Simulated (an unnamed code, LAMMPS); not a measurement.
# Site preference of a vacancy of O in Al2O3 with crystalline order left by the classical run (115 atoms), part 2 of 3

Aim: make a vacancy of O at several sites of Al2O3 with crystalline order left by the classical run (115 atoms), relax each, and compare their energies.

unnamed code; Kohn-Sham DFT, PBE, PAW (set soft_2), plane waves.

The cell: 46 Al and 69 O. The quench rate of 25 K/ps far exceeds what a furnace or splat quench reaches. The starting topology of bonds comes from the classical model. Only the Γ point is sampled, in a cell whose shortest periodic width is 11 Å.

So far. Step 2 (Single point at the start): The r.m.s. force at the start is 0.96 eV/Å. Step 3 (Relaxation): The relaxation converged after 8 steps, 7.10 eV below its start, with a largest force component of 0.011 eV/Å.

## (4) Single point at the relaxed geometry

One more single point at the end of the walk gives the fuller output and checks the residual forces.

Contents of input.yaml:

```yaml
crystal:
  lattice:
    - [10.62827, 0.0, 0.0]
    - [0.0, 10.62827, 0.0]
    - [0.0, 0.0, 10.62827]
  atoms:
    - { symbol: Al, position: [0.65588, 0.32023, 0.37482] }
    - { symbol: Al, position: [0.19627, 0.21807, 0.79303] }
    - { symbol: Al, position: [0.65944, 0.90923, 0.46365] }
    - { symbol: Al, position: [0.42605, 0.76789, 0.20013] }
    - { symbol: Al, position: [0.33813, 0.73413, 0.68624] }
    - { symbol: Al, position: [0.16126, 0.69584, 0.15109] }
    [... 103 atom lines left out ...]
    - { symbol: O, position: [0.22375, 0.96343, 0.5205] }
    - { symbol: O, position: [0.38539, 0.62031, 0.78204] }
    - { symbol: O, position: [0.00534, 0.60933, 0.75368] }
    - { symbol: O, position: [0.84248, 0.19847, 0.6393] }
    - { symbol: O, position: [0.02229, 0.98205, 0.67] }
    - { symbol: O, position: [0.99437, 0.74861, 0.51192] }
kpoints:
  mp_grid: { grid: [1, 1, 1] }
hamiltonian:
  xc: pbe
scf:
  occupations: { method: gaussian, width: 0.05 }
output:
  forces: true
  stress: true
  populations: true
  dos:
    method: { smearing: { sigma: 0.1 } }
    de: 0.1
    projected: { site_lists: { Al: [Al], O: [O] } }
  eigenvalues: true
  write_density: true
  write_potential: true
  volumetric_format: npy
```

Command:

```
> dft run input.yaml --threads 4 --pin off --max-ram 8192MiB --backend cpu --events-out ev --progress --plain --runs-dir out
```

Numbers of over 12 decimals in the logs are rounded to 6 here.

Output:

```text
[...]
Crystal: 115 atoms, lattice volume = 1200.571 Å³
Basis set: ecut = 420 eV, 23583 PW (Γ), exchange–correlation on 144×144×144 points (8 copies of the dense FFT grid, shifted against one another)
Bands: 391, of which v1, the nominal top of the filled ones, is band 276 counted from 1 (275 counted from 0)
Symmetry: 1 space group operations
[...]
k-points: 1
[...]
SCF iter   1: F=—  HF=-64034.675919 eV  |F-HF|=—  |Δ(HF+E_count)|=         —  Δρ=2.39e-3  dr2=9.71e-2  ethr=1.77e-3  ⟨swp⟩=6.0  Hψ=1753  notcnv=0  defer=67
[...]
SCF iter   9: F=-64034.668374 eV  HF=-64034.668374 eV  |F-HF|=2.78e-8  |Δ(HF+E_count)|=   6.24e-8  Δρ=1.83e-6  dr2=3.52e-8  ethr=1.81e-11  ⟨swp⟩=19.0  Hψ=3599  notcnv=0
SCF 1 converged in 9 iterations: F = -64034.668374 eV  dr2 = 3.52e-8
[...]
SCF converged after 9 iterations
Free energy (F): -64034.668374 eV
[...]
Internal energy: -64034.668374 eV  (E = F + TS)
E sigma→0 (E₀):  -64034.668374 eV
Fermi energy:    7.717843 eV
[...]
--- Forces (eV/Å), atoms counted from 1 ---
  atom   1  Al     0.00171933    -0.00238803     0.00444199
  atom   2  Al    -0.00035138     0.00395852    -0.00183895
  atom   3  Al    -0.00119178    -0.00266348    -0.00113480
  atom   4  Al    -0.00360187     0.00049099     0.00423250
  atom   5  Al     0.00052817    -0.00223221    -0.00293049
  atom   6  Al     0.00171568     0.00266997     0.00469844
  atom   7  Al     0.00291037     0.00192043     0.00243086
  atom   8  Al    -0.00016293     0.00264389     0.01027965
  atom   9  Al    -0.00270997    -0.00020306    -0.00017965
  atom  10  Al    -0.00198581    -0.00281468    -0.00038253
  atom  11  Al    -0.00553815    -0.00841752    -0.00020846
  atom  12  Al     0.00244850    -0.00446404     0.00226280
  atom  13  Al     0.00522426     0.00331248    -0.00392199
  atom  14  Al    -0.00427125     0.00502781     0.00338385
[...]
atom 114  O      0.00148842     0.00390695     0.00017136
  atom 115  O     -0.00046441    -0.00244926    -0.00147261
  max |Σ_I F_I| component: 1.17e-4 eV/Å
--- Stress (GPa, compression-positive) ---
       12.399033       1.253352       0.001401
        1.253367      10.342902      -0.213662
        0.001386      -0.213670       5.922710
  P = ⅓ Tr σ = 9.5549 GPa (95.549 kbar)
--- Band table (eV) ---
[...]
--- Löwdin populations: 115 sites ---
  site symbol       q [e]
     0     Al      1.6694
     1     Al      1.6541
     2     Al      1.6197
[...]
114      O      6.8204
  spilling = 0.008497 (of n_electrons = 552.000000)
```

Elapsed: 17 s, on 4 threads of Intel Xeon Platinum 8223CL at 3.00GHz (Skylake/Cascade Lake), shared host; peak memory 1.6 GiB.

Read from the output:

```yaml
free_energy: -64034.6684 eV
free_energy_per_atom: -556.8232 eV/atom
scf_cycles: 9
pressure: 9.555 GPa
r_m_s_force_component: 0.00371 eV/Å
longest_force: 0.01654 eV/Å
fermi_energy: 7.718 eV
spacing_of_highest_filled_and_lowest_empty_level: 3.938 eV
spilling_of_the_projection: 0.008497
```

## (5) Vacancy of O, site O48

The site has 2 bonded neighbours (Al2) at 1.67 Å on average, by cutoffs that count no bonds between two metal atoms or like ions. The change is made in the relaxed cell and the atoms are relaxed again, with spin allowed.

Contents of input.yaml:

```yaml
crystal:
  lattice:
    - [10.62827, 0.0, 0.0]
    - [0.0, 10.62827, 0.0]
    - [0.0, 0.0, 10.62827]
  atoms:
    [... atom lines 1 to 44 left out ...]
    - { symbol: Al, position: [0.0029, 0.14949, 0.64056] }
    - { symbol: Al, position: [0.58292, 0.90699, 0.98811], spin: 0.6 }
    - { symbol: O, position: [0.83293, 0.80841, 0.69995] }
    - { symbol: O, position: [0.01949, 0.27024, 0.19196] }
    - { symbol: O, position: [0.01944, 0.19589, 0.81237] }
    - { symbol: O, position: [0.04404, 0.07653, 0.05484] }
    - { symbol: O, position: [0.2654, 0.06237, 0.78335] }
    [... atom lines 52 to 114 left out ...]
magnetization:
  spin_polarized: true
kpoints:
  mp_grid: { grid: [1, 1, 1] }
hamiltonian:
  xc: pbe
scf:
  occupations: { method: fermi_dirac, width: 0.025 }
  lower_state_search: "off"
output:
  forces: true
  eigenvalues: true
relax:
  f_tol: 0.05
  max_steps: 90
```

Output:

```text
[...]
Crystal: 114 atoms, lattice volume = 1200.571 Å³
Basis set: ecut = 420 eV, 23583 PW (Γ), exchange–correlation on 144×144×144 points (8 copies of the dense FFT grid, shifted against one another)
Bands: 388, of which v1, the nominal top of the filled ones, is band 273 counted from 1 (272 counted from 0)
Symmetry: 1 space group operations
[...]
k-points: 1
[...]
Starting moments: Σ|m| = 1.2 μB on 2 of 114 sites
[...]
SCF iter   1: F=—  HF=-63523.655388 eV  |F-HF|=—  |Δ(HF+E_count)|=         —  Δρ=6.49e-2 (↑6.47e-2 ↓6.49e-2)  dr2=2.06e2  dr2_m=4.57e-2  M=0.000 μB ∫|m|=0.186 μB  β_m=0.30  ethr=3.10e-3  ⟨swp⟩=6.0  Hψ=3331  notcnv=0  defer=88
[...]
spin=Collinear: Resta preconditioning applied to the charge; magnetization (m = ρ↑ − ρ↓) channel mixes plain (no charge-response kernel on spin).
SCF iter   2: F=—  HF=-63475.883677 eV  |F-HF|=—  |Δ(HF+E_count)|=    4.78e1  Δρ=2.92e-2 (↑2.90e-2 ↓2.92e-2)  dr2=4.65e1  dr2_m=2.28e-2  M=0.000 μB ∫|m|=0.157 μB  β_m=0.30  ethr=3.10e-3  ⟨swp⟩=3.0  Hψ=1456  notcnv=0  defer=216
[...]
SCF iter   6: F=—  HF=-63464.056916 eV  |F-HF|=—  |Δ(HF+E_count)|=   5.45e-2  Δρ=8.17e-4 (↑8.16e-4 ↓8.17e-4)  dr2=1.98e-2  dr2_m=1.55e-3  M=0.000 μB ∫|m|=0.058 μB  β_m=0.30  ethr=1.35e-5  ⟨swp⟩=3.0  Hψ=992  notcnv=0  defer=216
[...]
spin-set hold released at iteration 6 (site moments contracting): the magnetisation degrees of freedom join the quasi-Newton model from the next iteration; the mixer history was flushed
SCF iter   7: F=—  HF=-63464.069310 eV  |F-HF|=—  |Δ(HF+E_count)|=   1.24e-2  Δρ=6.05e-4 (↑6.03e-4 ↓6.05e-4)  dr2=1.25e-2  dr2_m=8.46e-4  M=0.000 μB ∫|m|=0.046 μB  β_m=0.65  ethr=3.63e-6  ⟨swp⟩=2.0  Hψ=677  notcnv=0  defer=216
[...]
SCF iter  11: F=-63464.092014 eV  HF=-63464.092010 eV  |F-HF|=3.85e-6  |Δ(HF+E_count)|=   1.29e-5  Δρ=8.03e-6 (↑8.03e-6 ↓7.80e-6)  dr2=2.52e-6  dr2_m=1.81e-7  M=0.000 μB ∫|m|=0.001 μB  ethr=5.55e-9  ⟨swp⟩=17.5  Hψ=4647  notcnv=0
WARN: the starting moments were not kept: the SCF closed with an absolute magnetisation of 6.3e-4 μB, where they sum to 1.2 μB in size (2 sites). That is at most 0.1 of that sum. Measured as dr2_m measures the in/out step, that magnetisation stands 2.2e-8 eV from none, [...]
SCF 1 converged in 11 iterations: F = -63464.092014 eV  dr2 = 2.52e-6
[...]
relax step   1: F+E_penalty+E_count = -63464.09201386 eV  Δ(F+E_penalty+E_count) = +0.000e0 eV  max|allowed force component| = 2.028e0 eV/Å  Δτ_max = 0.0000 Å  (11 SCF iters, dr2 threshold 6.25e-5 eV, accepted)
[... from here on, the SCF cycles and remarks between the steps are left out ...]
relax step   2: F+E_penalty+E_count = -63464.92618134 eV  Δ(F+E_penalty+E_count) = -8.342e-1 eV  max|allowed force component| = 1.174e0 eV/Å  Δτ_max = 0.1972 Å  (6 SCF iters, dr2 threshold 1.00e-4 eV, accepted)
relax step   3: F+E_penalty+E_count = -63465.11172936 eV  Δ(F+E_penalty+E_count) = -1.855e-1 eV  max|allowed force component| = 9.006e-1 eV/Å  Δτ_max = 0.1998 Å  (6 SCF iters, dr2 threshold 8.61e-5 eV, accepted)
relax step   4: F+E_penalty+E_count = -63464.93871196 eV  Δ(F+E_penalty+E_count) = +1.730e-1 eV  max|allowed force component| = 1.167e0 eV/Å  Δτ_max = 0.2000 Å  (6 SCF iters, dr2 threshold 1.00e-4 eV, rejected (line search))
relax step   5: F+E_penalty+E_count = -63465.22521576 eV  Δ(F+E_penalty+E_count) = -1.135e-1 eV  max|allowed force component| = 1.087e-1 eV/Å  Δτ_max = 0.0975 Å  (9 SCF iters, accepted)
relax step   6: F+E_penalty+E_count = -63465.23070440 eV  Δ(F+E_penalty+E_count) = -5.489e-3 eV  max|allowed force component| = 1.396e-1 eV/Å  Δτ_max = 0.0151 Å  (7 SCF iters, accepted)
relax step   7: F+E_penalty+E_count = -63465.18546175 eV  Δ(F+E_penalty+E_count) = +4.524e-2 eV  max|allowed force component| = 4.088e-1 eV/Å  Δτ_max = 0.0793 Å  (9 SCF iters, rejected (line search))
relax step   8: F+E_penalty+E_count = -63465.24001372 eV  Δ(F+E_penalty+E_count) = -9.309e-3 eV  max|allowed force component| = 6.525e-2 eV/Å  Δτ_max = 0.0266 Å  (9 SCF iters, accepted)
relax step   9: F+E_penalty+E_count = -63465.24037447 eV  Δ(F+E_penalty+E_count) = -3.608e-4 eV  max|allowed force component| = 7.094e-2 eV/Å  Δτ_max = 0.0750 Å  (8 SCF iters, accepted)
relax step  10: F+E_penalty+E_count = -63465.24465267 eV  Δ(F+E_penalty+E_count) = -4.278e-3 eV  max|allowed force component| = 4.011e-2 eV/Å  Δτ_max = 0.0378 Å  (8 SCF iters, accepted)
SCF converged after 8 iterations
Magnetization: 0.0000 μB (273.0000 up, 273.0000 down)
Absolute magnetization: 0.0000 μB (∫|ρ↑−ρ↓|, with the PAW one-centre terms)
[...]
Per-site moments (μB) at R_I (Å): [(-3.4437252561594707e-10, 0.741323), (4.07331003402531e-12, 0.743899), (-6.746725820018057e-11, 0.712643), (2.9587941982831967e-8, 0.725134), (3.7094299300479137e-10, [...]
Free energy (F): -63465.244653 eV
[...]
Internal energy: -63465.244653 eV  (E = F + TS)
E sigma→0 (E₀):  -63465.244653 eV
Fermi energy:    8.119955 eV
[...]
Σ components = -63465.244653   (vs F -63465.244653, Δ=0.00e0)
--- Forces (eV/Å), atoms counted from 1 ---
  atom   1  Al     0.00194426     0.00169124    -0.00321446
  atom   2  Al    -0.01244995     0.00519409     0.00574551
  atom   3  Al    -0.00244232    -0.00588719    -0.00140995
  atom   4  Al     0.02323185    -0.01221563     0.00377911
[...]
atom 114  O     -0.00259743     0.00140462     0.01100695
  max |Σ_I F_I| component: 5.11e-4 eV/Å
--- Band table (eV) ---
[...]
--- Relaxed structure (10 steps of the walk, 8 accepted, 0 SCFs on fresh bases) ---
  F+E_penalty+E_count = -63465.24465267 eV   max|allowed force component| = 4.011e-2 eV/Å
  atoms:
    - { symbol: Al, position: [0.654942, 0.321048, 0.377265] }
    - { symbol: Al, position: [0.196138, 0.218983, 0.793299] }
    - { symbol: Al, position: [0.660275, 0.910432, 0.466770] }
    - { symbol: Al, position: [0.436547, 0.780028, 0.184945] }
[...]
- { symbol: O, position: [0.993168, 0.749178, 0.512705] }
```

It took 3.7 min on 4 threads; peak memory 2.6 GiB.

The program notes that starting moments were not kept.

The relaxation converged after 10 steps, 1.15 eV below its start, with a largest force component of 0.040 eV/Å.

The surroundings of the place of the removed atom, after relaxation: 12 atoms, nearest first, with positions taken from that point. Atoms keep their numbers of the cell before the removal, where the removed atom was number 48.

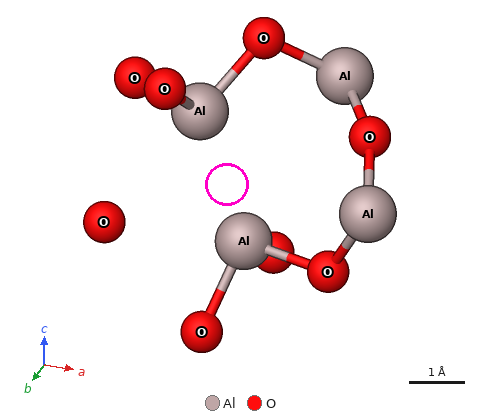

The atoms of the table, within 3.2 Å (arrows a, b, c point along x, y, z); some may hide others. A ring marks the centre wherever it is empty.

| atom | x | y | z | distance (Å) | bonds |
| --- | --- | --- | --- | --- | --- |
| Al46 | 0.69 | 1.02 | -0.51 | 1.33 | 3 |
| Al4 | -0.61 | -0.24 | 1.31 | 1.46 | 3 |
| O102 | -1.73 | -1.51 | 0.86 | 2.46 | 3 |
| O85 | 2.01 | 0.10 | -1.42 | 2.46 | 3 |
| O89 | 2.30 | -1.40 | 0.68 | 2.78 | 3 |
| O59 | 0.35 | -1.08 | 2.60 | 2.83 | 3 |
| O54 | 0.28 | 2.20 | -1.87 | 2.90 | 3 |
| O69 | 1.74 | 2.38 | 0.21 | 2.96 | 3 |
| Al22 | 2.16 | -1.70 | -1.17 | 2.99 | 5 |
| O63 | -1.50 | 0.83 | 2.46 | 3.00 | 3 |
| O78 | -1.44 | 2.70 | 0.43 | 3.10 | 2 |
| Al32 | 2.04 | -0.74 | 2.30 | 3.17 | 4 |

The column of bonds counts only the pairs O-Al within 2.43 Å; other neighbours, such as metal atoms beside each other in a compound, aren't counted, and periodic images can show an atom twice.

The largest move is 0.39 Å, by Al46.

## (6) Vacancy of O, site O96

The site has 4 bonded neighbours (Al4) at 2.02 Å on average. 

input.yaml, the sections that differ from step 5:

```yaml
crystal:
  lattice:
    - [10.62827, 0.0, 0.0]
    - [0.0, 10.62827, 0.0]
    - [0.0, 0.0, 10.62827]
  atoms:
    [... atom lines 1 to 92 left out ...]
    - { symbol: O, position: [0.68079, 0.8957, 0.29515] }
    - { symbol: O, position: [0.67999, 0.30794, 0.20147] }
    - { symbol: O, position: [0.83015, 0.55587, 0.56755] }
    - { symbol: O, position: [0.32058, 0.45933, 0.98448] }
    - { symbol: O, position: [0.87958, 0.45773, 0.21088] }
    - { symbol: O, position: [0.17109, 0.86163, 0.1096] }
    - { symbol: O, position: [0.32014, 0.31608, 0.19331] }
    [... atom lines 100 to 114 left out ...]
# magnetization, kpoints, hamiltonian, scf, output, relax: as in step 5
```

Output:

```text
[...]
Crystal: 114 atoms, lattice volume = 1200.571 Å³
Basis set: ecut = 420 eV, 23583 PW (Γ), exchange–correlation on 144×144×144 points (8 copies of the dense FFT grid, shifted against one another)
Bands: 389, of which v1, the nominal top of the filled ones, is band 273 counted from 1 (272 counted from 0)
Symmetry: 1 space group operations
[...]
k-points: 1
[...]
Starting moments: Σ|m| = 2.4 μB on 4 of 114 sites
[...]
SCF iter   1: F=—  HF=-63523.151492 eV  |F-HF|=—  |Δ(HF+E_count)|=         —  Δρ=6.52e-2 (↑6.48e-2 ↓6.52e-2)  dr2=2.07e2  dr2_m=1.02e-1  M=0.000 μB ∫|m|=0.367 μB  β_m=0.30  ethr=3.10e-3  ⟨swp⟩=6.0  Hψ=3343  notcnv=0  defer=94
[...]
SCF iter   8: F=—  HF=-63463.305105 eV  |F-HF|=—  |Δ(HF+E_count)|=   2.49e-2  Δρ=1.76e-4 (↑1.76e-4 ↓1.69e-4)  dr2=1.44e-3  dr2_m=6.11e-5  M=0.000 μB ∫|m|=0.015 μB  β_m=0.65  ethr=2.32e-6  ⟨swp⟩=3.5  Hψ=991  notcnv=0  defer=220
[...]
SCF iter  11: F=-63463.306680 eV  HF=-63463.306676 eV  |F-HF|=4.59e-6  |Δ(HF+E_count)|=   1.36e-5  Δρ=9.33e-6 (↑8.63e-6 ↓9.33e-6)  dr2=2.62e-6  dr2_m=4.03e-7  M=0.000 μB ∫|m|=0.001 μB  β_m=0.84  ethr=6.19e-9  ⟨swp⟩=18.0  Hψ=4685  notcnv=0
SCF iter  12: F=-63463.306681 eV  HF=-63463.306681 eV  |F-HF|=4.79e-7  |Δ(HF+E_count)|=   5.14e-6  Δρ=3.93e-6 (↑3.93e-6 ↓3.80e-6)  dr2=4.99e-7  dr2_m=5.78e-8  M=0.000 μB ∫|m|=0.000 μB  ethr=4.79e-10  ⟨swp⟩=3.0  Hψ=2612  notcnv=0
[...]
SCF 1 converged in 12 iterations: F = -63463.306681 eV  dr2 = 4.99e-7
[...]
relax step   1: F+E_penalty+E_count = -63463.30668122 eV  Δ(F+E_penalty+E_count) = +0.000e0 eV  max|allowed force component| = 8.287e-1 eV/Å  Δτ_max = 0.0000 Å  (12 SCF iters, dr2 threshold 6.25e-5 eV, accepted)
[... from here on, the SCF cycles and remarks between the steps are left out ...]
relax step   2: F+E_penalty+E_count = -63463.39367015 eV  Δ(F+E_penalty+E_count) = -8.699e-2 eV  max|allowed force component| = 4.813e-1 eV/Å  Δτ_max = 0.0585 Å  (5 SCF iters, dr2 threshold 4.29e-5 eV, accepted)
relax step   3: F+E_penalty+E_count = -63463.45841867 eV  Δ(F+E_penalty+E_count) = -6.475e-2 eV  max|allowed force component| = 1.289e-1 eV/Å  Δτ_max = 0.0948 Å  (8 SCF iters, dr2 threshold 1.45e-5 eV, accepted)
relax step   4: F+E_penalty+E_count = -63463.17896926 eV  Δ(F+E_penalty+E_count) = +2.794e-1 eV  max|allowed force component| = 9.873e-1 eV/Å  Δτ_max = 0.2000 Å  (13 SCF iters, rejected (line search))
relax step   5: F+E_penalty+E_count = -63463.48293078 eV  Δ(F+E_penalty+E_count) = -2.451e-2 eV  max|allowed force component| = 1.118e-1 eV/Å  Δτ_max = 0.0628 Å  (13 SCF iters, accepted)
relax step   6: F+E_penalty+E_count = -63463.48759056 eV  Δ(F+E_penalty+E_count) = -4.660e-3 eV  max|allowed force component| = 1.190e-1 eV/Å  Δτ_max = 0.0294 Å  (11 SCF iters, accepted)
relax step   7: F+E_penalty+E_count = -63463.10576238 eV  Δ(F+E_penalty+E_count) = +3.818e-1 eV  max|allowed force component| = 1.113e0 eV/Å  Δτ_max = 0.1500 Å  (8 SCF iters, dr2 threshold 1.07e-5 eV, rejected (line search))
relax step   8: F+E_penalty+E_count = -63463.49547891 eV  Δ(F+E_penalty+E_count) = -7.888e-3 eV  max|allowed force component| = 1.357e-1 eV/Å  Δτ_max = 0.0242 Å  (10 SCF iters, accepted)
relax step   9: F+E_penalty+E_count = -63463.49731141 eV  Δ(F+E_penalty+E_count) = -1.832e-3 eV  max|allowed force component| = 1.752e-1 eV/Å  Δτ_max = 0.0153 Å  (5 SCF iters, dr2 threshold 1.84e-5 eV, accepted)
relax step  10: F+E_penalty+E_count = -63463.43810614 eV  Δ(F+E_penalty+E_count) = +5.921e-2 eV  max|allowed force component| = 5.228e-1 eV/Å  Δτ_max = 0.1125 Å  (6 SCF iters, dr2 threshold 3.07e-5 eV, rejected (line search))
relax step  11: F+E_penalty+E_count = -63463.50046102 eV  Δ(F+E_penalty+E_count) = -3.150e-3 eV  max|allowed force component| = 3.925e-2 eV/Å  Δτ_max = 0.0176 Å  (9 SCF iters, accepted)
SCF converged after 9 iterations
Magnetization: 0.0000 μB (273.0000 up, 273.0000 down)
Absolute magnetization: 0.0000 μB (∫|ρ↑−ρ↓|, with the PAW one-centre terms)
[...]
Per-site moments (μB) at R_I (Å): [(-4.811176240630447e-9, 0.744488), (1.726565805207993e-9, 0.748364), (3.115544333578543e-10, 0.713135), (1.1158837182177743e-10, 0.692907), (2.8676989348514147e-10, 0.685387), [...]
Free energy (F): -63463.500461 eV
[...]
Internal energy: -63463.500461 eV  (E = F + TS)
E sigma→0 (E₀):  -63463.500461 eV
Fermi energy:    8.347875 eV
[...]
Σ components = -63463.500461   (vs F -63463.500461, Δ=0.00e0)
--- Forces (eV/Å), atoms counted from 1 ---
  atom   1  Al    -0.00150999    -0.00050378    -0.00495376
  atom   2  Al    -0.00957907     0.00341142    -0.00123606
  atom   3  Al     0.00497717    -0.00470704     0.00093621
  atom   4  Al     0.00817778    -0.00468536    -0.01952213
[...]
atom 114  O     -0.00323897    -0.00102753    -0.00519044
  max |Σ_I F_I| component: 1.99e-4 eV/Å
--- Band table (eV) ---
[...]
--- Relaxed structure (11 steps of the walk, 8 accepted, 0 SCFs on fresh bases) ---
  F+E_penalty+E_count = -63463.50046102 eV   max|allowed force component| = 3.925e-2 eV/Å
  atoms:
    - { symbol: Al, position: [0.653056, 0.320802, 0.375091] }
    - { symbol: Al, position: [0.197273, 0.216512, 0.794124] }
    - { symbol: Al, position: [0.660545, 0.911917, 0.461677] }
    - { symbol: Al, position: [0.426579, 0.768215, 0.199268] }
[...]
- { symbol: O, position: [0.993392, 0.747866, 0.510694] }
```

Run time: 4.7 min. Hardware: 4 threads; peak memory 2.7 GiB.

The relaxation converged after 11 steps, 0.194 eV below its start, with a largest force component of 0.039 eV/Å.

## (7) Vacancy of O, site O70

The site has 3 bonded neighbours (Al3) at 1.82 Å on average. 

Input and log are left out; they have the form of those shown for this kind of step.

Run time: 3.5 min. Hardware: 4 threads of Intel Xeon Platinum 8223CL at 3.00GHz (Skylake/Cascade Lake), shared host; peak memory 2.6 GiB.

The relaxation converged after 11 steps, 0.291 eV below its start, with a largest force component of 0.039 eV/Å.

[end of part 2 of 3]

[Logs are printed without paths, hosts, clocks, repeated set-up lines and the standing remarks that a program may print on its own settings, such as how far it seeks lower states.]

[Hosts, paths, dates, database ids (printed as entryN), source tags and the programs' standing remarks are cut or masked in the printed files.]
